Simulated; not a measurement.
# Geometry relaxation, with input and output: CH$_{4}$F

The run: geometry relaxation of CH$_{4}$F, multiplicity 2, SMILES F.[CH3]. Method and program: UHF-CCSD(T), frozen core/cc-pV(T+d)Z.

Figures and captions count atoms from 1; the log counts them from 0 in places.

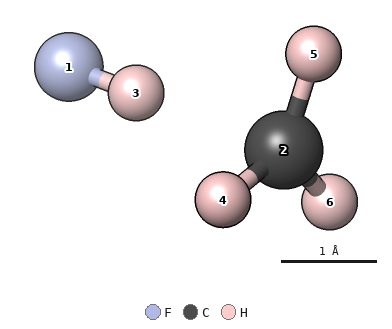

Fig. 1: The structure as given in the input (ball-and-stick view, seen at a tilt; atoms are numbered from 1 in the order of the input). Bond lengths as drawn: C–H 1.08 Å and F–H 0.93 Å.

## Input file
```yaml
crystal:
  periodic: [false, false, false]
  atoms:
    - { symbol: F, position_ang: [-1.00469008, -0.04618917, -0.96384082] }
    - { symbol: C, position_ang: [1.34876649, -0.41519329, 0.81118658] }
    - { symbol: H, position_ang: [-0.26786358, -0.16171579, -0.40810873] }
    - { symbol: H, position_ang: [1.33131624, 0.60701199, 1.1618964] }
    - { symbol: H, position_ang: [2.00555787, -0.68935054, -0.00222187] }
    - { symbol: H, position_ang: [0.87215308, -1.1886432, 1.39666845] }
magnetization:
  spin_polarized: true
  initial_magnetization: 1
basis:
  gaussian: { orbitals: "cc-pV(T+d)Z.json" }
correlation:
  method: ccsd_t
scf:
  omitted_lower_state_checks: [cluster_reference]
relax:
  f_tol: 0.002
  max_steps: 40
```

Hardware: 8 threads of Oxide Virtual Turin-like (Zen 5), 32 GiB of memory available, shared host.

Run as:
```bash
dft run input.yaml --threads 8 --pin off --max-ram 22528MiB --backend cpu --events-out ev --progress --plain --runs-dir out
```

## What the program printed
```
The last accepted step is kept in [file] (removed where the run ends without a failure and the disk answers)
Engine: dft, x86_64-unknown-linux-gnu
Functional definition: HF
  exchange = exact_x
  correlation = 0
these checks for a lower state are left out or cut short: cluster_reference
779 factors; integrals over basis functions are off by at most 3.6e-4 eV
mean field evaluation 1: about -3798.0902 eV, gradient 2.0e1 eV
mean field evaluation 2: about -3798.0901 eV, gradient 2.0e1 eV
mean field evaluation 4: about -3799.6679 eV, gradient 1.9e0 eV
mean field evaluation 8: about -3799.7082 eV, gradient 2.9e-4 eV
mean field -3799.70816596 eV, -139.6366995643 hartree, gradient 2.5e-6 eV, S^2 0.761451; 0 other end points of the search recorded, 0 dependent functions left out
2 core orbitals not correlated: weight in the atoms' cores, before any rotation towards them, 1.000 or more for the frozen orbitals, at most 0.000 for the correlated occupied ones
reference -3799.70816596 eV, -139.6366995643 hartree; 8, 7 occupied and 106, 107 virtual orbitals, 779 factors
second order -11.79838620 eV of doubles, -0.00000000 eV of singles
cycle   1  -12.11983728 eV  change   -3.2e-1 eV  update   5.5e-2
cycle   2  -12.36118382 eV  change   -2.4e-1 eV  update   1.7e-2
cycle   3  -12.40565896 eV  change   -4.4e-2 eV  update   7.7e-3
cycle   4  -12.40321881 eV  change    2.4e-3 eV  update   2.5e-3
cycle   5  -12.40376066 eV  change   -5.4e-4 eV  update   1.1e-3
cycle   6  -12.40414634 eV  change   -3.9e-4 eV  update   3.5e-4
cycle   7  -12.40410173 eV  change    4.5e-5 eV  update   1.2e-4
cycle   8  -12.40412469 eV  change   -2.3e-5 eV  update   3.8e-5
cycle   9  -12.40413045 eV  change   -5.8e-6 eV  update   1.2e-5
cycle  10  -12.40412554 eV  change    4.9e-6 eV  update   4.3e-6
perturbative correction -0.31601793 eV, -0.0116134447 hartree
the calculation of the forces begins
relax step   1: F+E_penalty+E_count = -3812.42830943 eV  Δ(F+E_penalty+E_count) = +0.000e0 eV  max|allowed force component| = 2.548e-1 eV/Å  Δτ_max = 0.0000 Å  (33 SCF iters, accepted)
these checks for a lower state are left out or cut short: starts, cluster_reference, orbital_swaps, neighbouring_geometries, increment
779 factors; integrals over basis functions are off by at most 4.1e-4 eV
mean field evaluation 16: about -3799.7294 eV, gradient 1.8e-2 eV
mean field -3799.72942871 eV, -139.6374809560 hartree, gradient 1.2e-6 eV, S^2 0.761420; 0 other end points of the search recorded, 0 dependent functions left out
2 core orbitals not correlated: weight in the atoms' cores, before any rotation towards them, 1.000 or more for the frozen orbitals, at most 0.000 for the correlated occupied ones
reference -3799.72942871 eV, -139.6374809560 hartree; 8, 7 occupied and 106, 107 virtual orbitals, 779 factors
second order -11.78186935 eV of doubles, -0.00000000 eV of singles
cycle   1  -12.10695803 eV  change   -3.3e-1 eV  update   5.4e-2
cycle   2  -12.34809134 eV  change   -2.4e-1 eV  update   1.7e-2
cycle   3  -12.39138014 eV  change   -4.3e-2 eV  update   7.5e-3
cycle   4  -12.38903677 eV  change    2.3e-3 eV  update   2.5e-3
cycle   5  -12.38962084 eV  change   -5.8e-4 eV  update   1.1e-3
cycle   6  -12.38998041 eV  change   -3.6e-4 eV  update   3.5e-4
cycle   7  -12.38993789 eV  change    4.3e-5 eV  update   1.2e-4
cycle   8  -12.38996076 eV  change   -2.3e-5 eV  update   3.8e-5
cycle   9  -12.38996681 eV  change   -6.0e-6 eV  update   1.1e-5
cycle  10  -12.38996198 eV  change    4.8e-6 eV  update   4.2e-6
perturbative correction -0.31368935 eV, -0.0115278708 hartree
the calculation of the forces begins
relax step   2: F+E_penalty+E_count = -3812.43308003 eV  Δ(F+E_penalty+E_count) = -4.771e-3 eV  max|allowed force component| = 1.408e-1 eV/Å  Δτ_max = 0.0569 Å  (29 SCF iters, accepted)
these checks for a lower state are left out or cut short: starts, cluster_reference, orbital_swaps, neighbouring_geometries, increment
779 factors; integrals over basis functions are off by at most 4.3e-4 eV
mean field -3799.74206620 eV, -139.6379453753 hartree, gradient 2.7e-6 eV, S^2 0.761050; 0 other end points of the search recorded, 0 dependent functions left out
2 core orbitals not correlated: weight in the atoms' cores, before any rotation towards them, 1.000 or more for the frozen orbitals, at most 0.000 for the correlated occupied ones
reference -3799.74206620 eV, -139.6379453753 hartree; 8, 7 occupied and 106, 107 virtual orbitals, 779 factors
second order -11.76847942 eV of doubles, -0.00000000 eV of singles
cycle   1  -12.09621703 eV  change   -3.3e-1 eV  update   5.4e-2
cycle   2  -12.33681385 eV  change   -2.4e-1 eV  update   1.7e-2
cycle   3  -12.37931290 eV  change   -4.2e-2 eV  update   7.4e-3
cycle   4  -12.37699518 eV  change    2.3e-3 eV  update   2.5e-3
cycle   5  -12.37759796 eV  change   -6.0e-4 eV  update   1.1e-3
cycle   6  -12.37794848 eV  change   -3.5e-4 eV  update   3.5e-4
cycle   7  -12.37790577 eV  change    4.3e-5 eV  update   1.2e-4
cycle   8  -12.37792831 eV  change   -2.3e-5 eV  update   4.0e-5
cycle   9  -12.37793401 eV  change   -5.7e-6 eV  update   1.2e-5
cycle  10  -12.37792890 eV  change    5.1e-6 eV  update   4.3e-6
perturbative correction -0.31215747 eV, -0.0114715755 hartree
the calculation of the forces begins
relax step   3: F+E_penalty+E_count = -3812.43215257 eV  Δ(F+E_penalty+E_count) = +9.275e-4 eV  max|allowed force component| = 7.710e-2 eV/Å  Δτ_max = 0.0402 Å  (28 SCF iters, rejected (line search))
these checks for a lower state are left out or cut short: starts, cluster_reference, orbital_swaps, neighbouring_geometries, increment
779 factors; integrals over basis functions are off by at most 4.1e-4 eV
mean field evaluation 32: about -3799.7386 eV, gradient 3.0e-1 eV
mean field -3799.73887473 eV, -139.6378280909 hartree, gradient 1.1e-6 eV, S^2 0.761364; 0 other end points of the search recorded, 0 dependent functions left out
2 core orbitals not correlated: weight in the atoms' cores, before any rotation towards them, 1.000 or more for the frozen orbitals, at most 0.000 for the correlated occupied ones
reference -3799.73887473 eV, -139.6378280909 hartree; 8, 7 occupied and 106, 107 virtual orbitals, 779 factors
second order -11.77283932 eV of doubles, -0.00000000 eV of singles
cycle   1  -12.10021260 eV  change   -3.3e-1 eV  update   5.4e-2
cycle   2  -12.34069395 eV  change   -2.4e-1 eV  update   1.7e-2
cycle   3  -12.38340230 eV  change   -4.3e-2 eV  update   7.5e-3
cycle   4  -12.38108201 eV  change    2.3e-3 eV  update   2.5e-3
cycle   5  -12.38167324 eV  change   -5.9e-4 eV  update   1.1e-3
cycle   6  -12.38202534 eV  change   -3.5e-4 eV  update   3.5e-4
cycle   7  -12.38198339 eV  change    4.2e-5 eV  update   1.1e-4
cycle   8  -12.38200621 eV  change   -2.3e-5 eV  update   3.8e-5
cycle   9  -12.38201208 eV  change   -5.9e-6 eV  update   1.1e-5
cycle  10  -12.38200729 eV  change    4.8e-6 eV  update   4.2e-6
perturbative correction -0.31257752 eV, -0.0114870120 hartree
the calculation of the forces begins
relax step   4: F+E_penalty+E_count = -3812.43345954 eV  Δ(F+E_penalty+E_count) = -3.795e-4 eV  max|allowed force component| = 7.467e-2 eV/Å  Δτ_max = 0.0141 Å  (29 SCF iters, accepted)
these checks for a lower state are left out or cut short: starts, cluster_reference, orbital_swaps, neighbouring_geometries, increment
779 factors; integrals over basis functions are off by at most 4.2e-4 eV
mean field -3799.73794425 eV, -139.6377938962 hartree, gradient 1.0e-6 eV, S^2 0.761330; 0 other end points of the search recorded, 0 dependent functions left out
2 core orbitals not correlated: weight in the atoms' cores, before any rotation towards them, 1.000 or more for the frozen orbitals, at most 0.000 for the correlated occupied ones
reference -3799.73794425 eV, -139.6377938962 hartree; 8, 7 occupied and 106, 107 virtual orbitals, 779 factors
second order -11.77393715 eV of doubles, -0.00000000 eV of singles
cycle   1  -12.10083966 eV  change   -3.3e-1 eV  update   5.4e-2
cycle   2  -12.34155390 eV  change   -2.4e-1 eV  update   1.7e-2
cycle   3  -12.38433063 eV  change   -4.3e-2 eV  update   7.5e-3
cycle   4  -12.38201142 eV  change    2.3e-3 eV  update   2.5e-3
cycle   5  -12.38260615 eV  change   -5.9e-4 eV  update   1.1e-3
cycle   6  -12.38295775 eV  change   -3.5e-4 eV  update   3.5e-4
cycle   7  -12.38291593 eV  change    4.2e-5 eV  update   1.2e-4
cycle   8  -12.38293855 eV  change   -2.3e-5 eV  update   3.8e-5
cycle   9  -12.38294437 eV  change   -5.8e-6 eV  update   1.1e-5
cycle  10  -12.38293950 eV  change    4.9e-6 eV  update   4.2e-6
perturbative correction -0.31269039 eV, -0.0114911598 hartree
the calculation of the forces begins
relax step   5: F+E_penalty+E_count = -3812.43357414 eV  Δ(F+E_penalty+E_count) = -1.146e-4 eV  max|allowed force component| = 2.350e-3 eV/Å  Δτ_max = 0.0070 Å  (29 SCF iters, accepted)
these checks for a lower state are left out or cut short: starts, cluster_reference, orbital_swaps, neighbouring_geometries, increment
779 factors; integrals over basis functions are off by at most 4.2e-4 eV
mean field -3799.73802092 eV, -139.6377967138 hartree, gradient 3.8e-6 eV, S^2 0.761336; 0 other end points of the search recorded, 0 dependent functions left out
2 core orbitals not correlated: weight in the atoms' cores, before any rotation towards them, 1.000 or more for the frozen orbitals, at most 0.000 for the correlated occupied ones
reference -3799.73802092 eV, -139.6377967138 hartree; 8, 7 occupied and 106, 107 virtual orbitals, 779 factors
second order -11.77383784 eV of doubles, -0.00000000 eV of singles
cycle   1  -12.10077148 eV  change   -3.3e-1 eV  update   5.4e-2
cycle   2  -12.34149822 eV  change   -2.4e-1 eV  update   1.7e-2
cycle   3  -12.38426753 eV  change   -4.3e-2 eV  update   7.5e-3
cycle   4  -12.38194975 eV  change    2.3e-3 eV  update   2.5e-3
cycle   5  -12.38254527 eV  change   -6.0e-4 eV  update   1.1e-3
cycle   6  -12.38289642 eV  change   -3.5e-4 eV  update   3.5e-4
cycle   7  -12.38285447 eV  change    4.2e-5 eV  update   1.2e-4
cycle   8  -12.38287737 eV  change   -2.3e-5 eV  update   3.8e-5
cycle   9  -12.38288310 eV  change   -5.7e-6 eV  update   1.1e-5
cycle  10  -12.38287831 eV  change    4.8e-6 eV  update   4.2e-6
perturbative correction -0.31267599 eV, -0.0114906305 hartree
the calculation of the forces begins
relax step   6: F+E_penalty+E_count = -3812.43357521 eV  Δ(F+E_penalty+E_count) = -1.069e-6 eV  max|allowed force component| = 7.959e-4 eV/Å  Δτ_max = 0.0007 Å  (21 SCF iters, accepted)
these checks for a lower state are left out or cut short: cluster_reference
779 factors; integrals over basis functions are off by at most 4.2e-4 eV
mean field evaluation 64: about -3799.7378 eV, gradient 1.2e-1 eV
mean field -3799.73802092 eV, -139.6377967138 hartree, gradient 3.8e-6 eV, S^2 0.761336; 1 other end points of the search recorded, 0 dependent functions left out
2 core orbitals not correlated: weight in the atoms' cores, before any rotation towards them, 1.000 or more for the frozen orbitals, at most 0.000 for the correlated occupied ones
reference -3799.73802092 eV, -139.6377967138 hartree; 8, 7 occupied and 106, 107 virtual orbitals, 779 factors
second order -11.77383784 eV of doubles, -0.00000000 eV of singles
cycle   1  -12.10077148 eV  change   -3.3e-1 eV  update   5.4e-2
cycle   2  -12.34149822 eV  change   -2.4e-1 eV  update   1.7e-2
cycle   3  -12.38426753 eV  change   -4.3e-2 eV  update   7.5e-3
cycle   4  -12.38194976 eV  change    2.3e-3 eV  update   2.5e-3
cycle   5  -12.38254526 eV  change   -6.0e-4 eV  update   1.1e-3
cycle   6  -12.38289638 eV  change   -3.5e-4 eV  update   3.5e-4
cycle   7  -12.38285447 eV  change    4.2e-5 eV  update   1.2e-4
cycle   8  -12.38287738 eV  change   -2.3e-5 eV  update   3.8e-5
cycle   9  -12.38288309 eV  change   -5.7e-6 eV  update   1.1e-5
cycle  10  -12.38287834 eV  change    4.8e-6 eV  update   4.2e-6
```

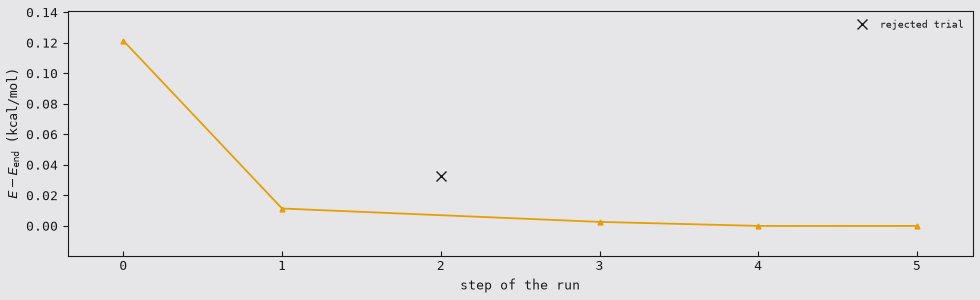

Fig. 2: Progress of the relaxation, step by step (the first geometry is step 0 here and step 1 in the log).

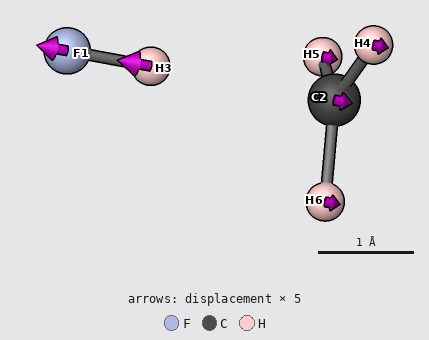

Fig. 3: The starting structure with the displacements as pink arrows, magnified 5 times (ball-and-stick view, seen at a tilt). The two geometries are laid on each other by the best rigid fit. After 5 geometry steps the energy has fallen by 0.12 kcal/mol. Largest force component: 0.25 eV/Å at the start, 0.0008 eV/Å at the end. The line search rejected the trial step at point 2 (counted from 0) and went back. The largest move after the best rigid fit is that of H3, 0.077 Å. Largest moves by element: H 0.077 Å, F 0.070 Å, C 0.042 Å. Distances before and after: F1–H3 0.930 → 0.923 Å. (Atoms are counted from 1 in the order of the input.)

```
perturbative correction -0.31267599 eV, -0.0114906306 hartree
the calculation of the forces begins
Total energy: -3812.43357524 eV, -140.1043497297 hartree
Atom 0 at    -1.060444    -0.037388    -1.005875 Å, force     0.000743    -0.000116     0.000561 eV/Å
Atom 1 at     1.382066    -0.420415     0.836306 Å, force    -0.000381     0.000135    -0.000258 eV/Å
Atom 2 at    -0.328915    -0.152085    -0.454140 Å, force    -0.000711     0.000112    -0.000536 eV/Å
Atom 3 at     1.359012     0.602413     1.182695 Å, force     0.000054     0.000796     0.000327 eV/Å
Atom 4 at     2.033286    -0.693729     0.019053 Å, force     0.000589    -0.000268    -0.000591 eV/Å
Atom 5 at     0.900234    -1.192876     1.417541 Å, force    -0.000294    -0.000658     0.000498 eV/Å
Dipole moment:     0.403196    -0.063223     0.304098 e Å
Checks for a lower state left out: cluster_reference
```

## Trajectory as extended XYZ (Å, eV, eV/Å), 6 frames, from step=1 to step=6
```
6
Properties=species:S:1:pos:R:3:forces:R:3 step=1 energy=-3812.42831
F    -1.0047   -0.0462   -0.9638    0.1910  -0.0300   0.1441
C     1.3488   -0.4152    0.8112    0.0675  -0.0093   0.0514
H    -0.2679   -0.1617   -0.4081   -0.2548   0.0400  -0.1921
H     1.3313    0.6070    1.1619   -0.0001  -0.0176  -0.0064
H     2.0056   -0.6894   -0.0022   -0.0116   0.0041   0.0136
H     0.8722   -1.1886    1.3967    0.0080   0.0128  -0.0106
6
Properties=species:S:1:pos:R:3:forces:R:3 step=2 energy=-3812.43308
F    -1.0471   -0.0395   -0.9958    0.1302  -0.0204   0.0982
C     1.3773   -0.4197    0.8327   -0.0041   0.0013  -0.0028
H    -0.3129   -0.1545   -0.4421   -0.1408   0.0220  -0.1062
H     1.3508    0.6042    1.1767    0.0057  -0.0132  -0.0001
H     2.0254   -0.6926    0.0124   -0.0023   0.0021   0.0138
H     0.8917   -1.1920    1.4117    0.0113   0.0081  -0.0030
6
Properties=species:S:1:pos:R:3:forces:R:3 step=3 energy=-3812.43215 accepted=F
F    -1.0751   -0.0351   -1.0169   -0.0709   0.0111  -0.0535
C     1.3740   -0.4191    0.8302    0.0748  -0.0116   0.0564
H    -0.3448   -0.1496   -0.4661    0.0771  -0.0121   0.0582
H     1.3720    0.5991    1.1920   -0.0268   0.0012  -0.0213
H     2.0454   -0.6954    0.0298   -0.0287   0.0050  -0.0179
H     0.9138   -1.1939    1.4266   -0.0254   0.0064  -0.0219
6
Properties=species:S:1:pos:R:3:forces:R:3 step=4 energy=-3812.43346
F    -1.0544   -0.0383   -1.0013   -0.0747   0.0117  -0.0563
C     1.3812   -0.4203    0.8357   -0.0057   0.0010  -0.0043
H    -0.3241   -0.1528   -0.4505    0.0697  -0.0109   0.0526
H     1.3557    0.6028    1.1802    0.0029   0.0088   0.0055
H     2.0299   -0.6932    0.0166    0.0090  -0.0030  -0.0051
H     0.8969   -1.1923    1.4150   -0.0013  -0.0075   0.0076
6
Properties=species:S:1:pos:R:3:forces:R:3 step=5 energy=-3812.43357
F    -1.0600   -0.0375   -1.0055   -0.0002   0.0000  -0.0001
C     1.3815   -0.4203    0.8359    0.0014  -0.0001   0.0011
H    -0.3285   -0.1522   -0.4538   -0.0003   0.0000  -0.0002
H     1.3589    0.6024    1.1826   -0.0005   0.0024   0.0005
H     2.0331   -0.6937    0.0190    0.0010  -0.0006  -0.0021
H     0.9001   -1.1928    1.4174   -0.0015  -0.0017   0.0010
6
Properties=species:S:1:pos:R:3:forces:R:3 step=6 energy=-3812.43358
F    -1.0604   -0.0374   -1.0059    0.0007  -0.0001   0.0006
C     1.3821   -0.4204    0.8363   -0.0004   0.0001  -0.0003
H    -0.3289   -0.1521   -0.4541   -0.0007   0.0001  -0.0005
H     1.3590    0.6024    1.1827    0.0001   0.0008   0.0003
H     2.0333   -0.6937    0.0191    0.0006  -0.0003  -0.0006
H     0.9002   -1.1929    1.4175   -0.0003  -0.0007   0.0005
```

## Key numbers

- outcome: converged
- total energy: −3812.4336 eV
- mean-field energy: −3799.7380 eV
- CCSD correlation: −12.3829 eV
- (T) correction: −0.3127 eV
- T1 diagnostic: 0.008
- ⟨S²⟩: 0.761
- SCF solution under orbital rotations: stable
- largest force (length of the vector) at the end: 0.001 eV/Å
- wall time: 3.8 min (CPU time 19 min)
- peak memory: 2.1 GiB
